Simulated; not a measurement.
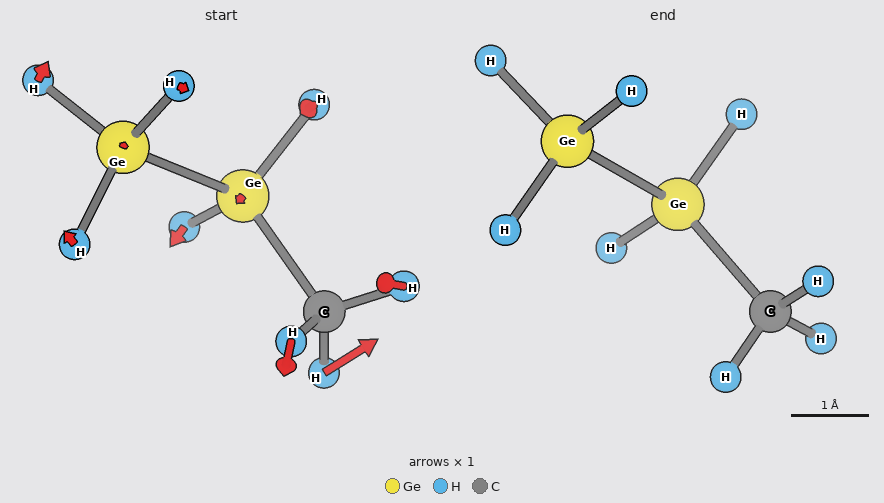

The structure of CH8Ge2 before (left) and after (right) a relaxation, at one scale. The red arrows give the displacements, at their true length.

The picture is a ball-and-stick view, seen from a free direction.

The run prepares the start of a later molecular dynamics calculation, from a guessed geometry.

The calculation used an electronic-structure code, RKS PBE-D4/def2-SVP. Set-up: no spin polarisation; force threshold 0.02 eV/Å; at most 40 steps.

Describe what moved and what it gained.

The energy falls by 1.81 kcal/mol in 12 accepted moves (14 points after the start). The largest force component goes from 0.22 to 0.0064 eV/Å. The line search rejected the trial steps at points 4, 8 of the run, counted from 0. The forces were under the threshold at step 9 (counted from 0), but the run went on from there. The atom that moves furthest after the best rigid fit is an H atom (0.85 Å). Largest moves by element: H 0.85 Å, Ge 0.15 Å, C 0.05 Å. Some distances before and after: Ge–Ge 2.400 → 2.438 Å, C–Ge 1.959 → 1.973 Å, Ge–H 1.549 → 1.556 Å. Among the angles between lasting bonds that change: Ge–Ge–H 109.5° → 111.6°. Among other motions, groups turn about C–Ge by about 50°. Cost: 31 s on 2 threads of Arm Neoverse V2, on a shared host, peak memory 0.17 GiB.
